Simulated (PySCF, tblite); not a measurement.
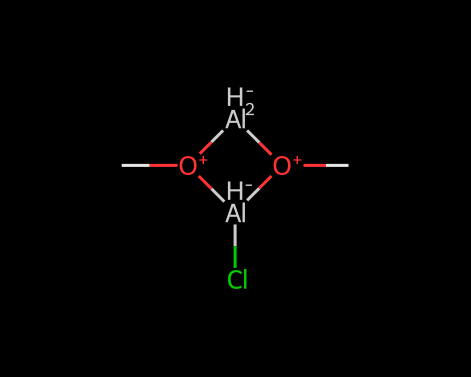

Write the SMILES.

Answer. C[O+]1[AlH2-][O+](C)[AlH-]1[Cl]

What is the molecular formula?

Answer. C2H9Al2ClO2.

An optimisation with GFN2-xTB gave a structure of which point group?

Answer. Cs.

More results for the same structure follow; atom numbers are the same in all pictures, views and colours differ. The computed structure is the end point of a GFN2-xTB optimisation. A GFN2-xTB frequency run at this geometry shows a minimum.

### Shape

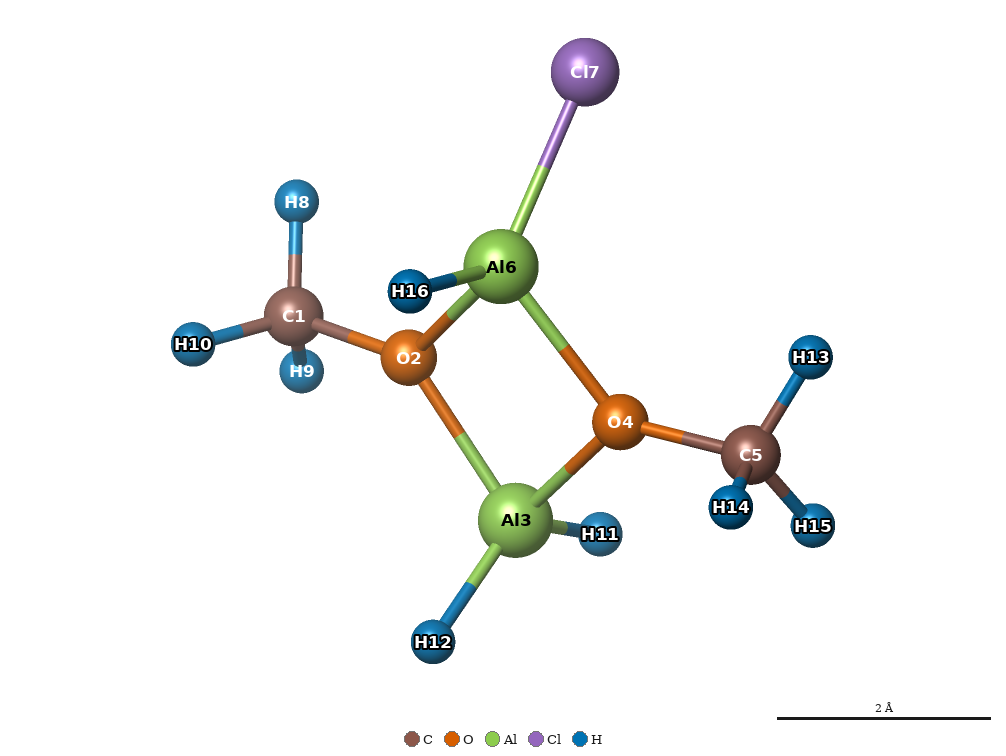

Numbered structure. A GFN2-xTB frequency run at this geometry shows a minimum.

Which atoms are bonded, and how long are the bonds?

| bond | length (Å) |
| --- | --- |
| C1–O2 | 1.420 |
| C1–H8 | 1.092 |
| C1–H9 | 1.092 |
| C1–H10 | 1.091 |
| O2–Al3 | 1.831 |
| O2–Al6 | 1.848 |
| Al3–O4 | 1.830 |
| Al3–H11 | 1.545 |
| Al3–H12 | 1.540 |
| O4–C5 | 1.420 |
| O4–Al6 | 1.848 |
| C5–H13 | 1.092 |
| C5–H14 | 1.091 |
| C5–H15 | 1.092 |
| Al6–Cl7 | 2.028 |
| Al6–H16 | 1.525 |

### NMR shielding

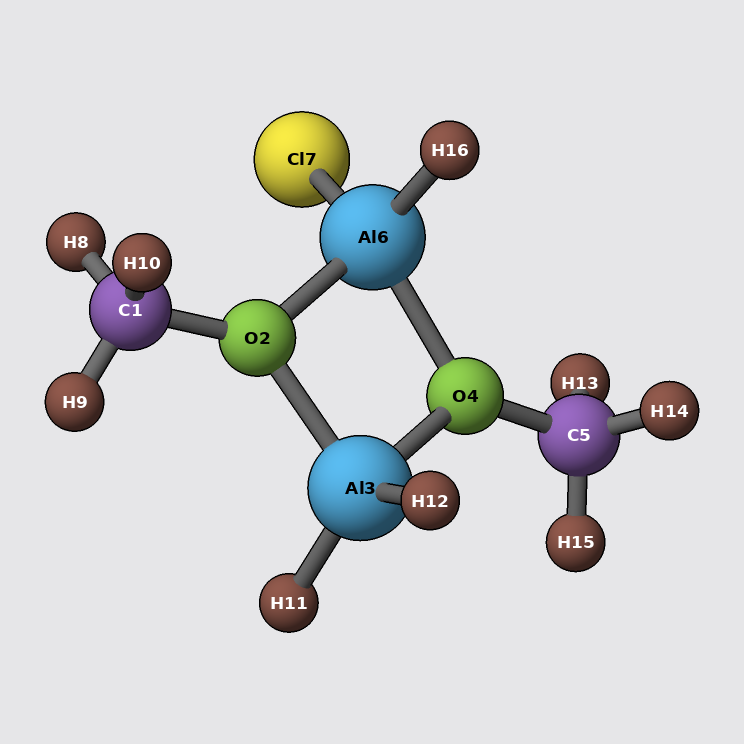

A GFN2-xTB frequency run at this geometry shows a minimum. Properties computed with GIAO PBE0/pcSseg-1 NMR shielding, non-relativistic, gas phase (PySCF 2.14.0). Principal shieldings σ11 ≤ σ22 ≤ σ33, span Ω = σ33 − σ11, skew κ = 3(σiso − σ22)/Ω.

Give the shielding tensors of the O atoms.

| atom | σ11 | σ22 | σ33 | σiso | Ω | κ |
| --- | --- | --- | --- | --- | --- | --- |
| O2, O4 | 293.4 | 305.5 | 367.2 | 322.1 | 73.7 | 0.67 |

Shieldings and span in ppm.

### Electronic properties

A GFN2-xTB frequency run at this geometry shows a minimum. Level of theory: CAM-B3LYP/def2-SVPD, gas phase (PySCF 2.14.0). Excitations: vertical, linear response.

Predict the main results.

- dipole moment: 0.77 D
- HOMO energy (Kohn–Sham orbital): −9.22 eV
- LUMO energy (Kohn–Sham orbital): 0.54 eV
- HOMO–LUMO gap: 9.76 eV
- mean static polarisability: 92.1 bohr³
- lowest vertical singlet excitation: 6.53 eV
- its oscillator strength: 0.000
- brightest of the 8 lowest singlets: 7.94 eV
- its oscillator strength: 0.14

### Ring current

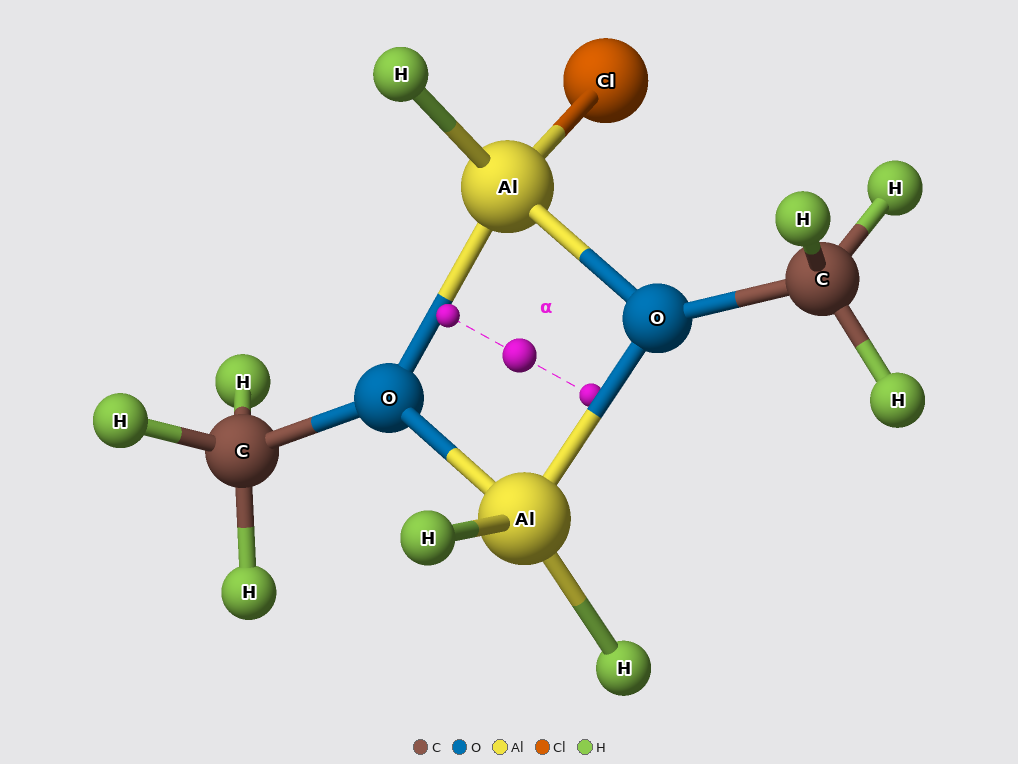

The small points mark where nucleus-independent chemical shifts (NICS) were computed: at the centre of each lettered ring and 1 Å above and below it. A GFN2-xTB frequency run at this geometry shows a minimum. Properties computed with GIAO PBE0/pcSseg-1 NMR shielding, non-relativistic, gas phase (PySCF 2.14.0).

Give NICS(0), NICS(1) and the out-of-plane component NICS(1)zz for each ring (means of the two sides).

```json
{"ring": "α", "members": "Al2O2", "NICS(0)": "−8.5", "NICS(1)": "−2.6", "NICS(1)zz": "−0.9"}
```

Values in ppm.

The geometry is semi-empirical. Around Al such bond lengths and angles can be off by a tenth of an ångström or more and by several degrees, and values that hang on the shape move with them.

Wall times with 16 atoms in the input: PBE0/pcSseg-1 NMR shielding in PySCF, 53 s; TDDFT CAM-B3LYP/def2-SVPD in PySCF, 2 min. They ran on one thread of Arm Neoverse N1. The hosts were shared with other jobs, which can slow a run.
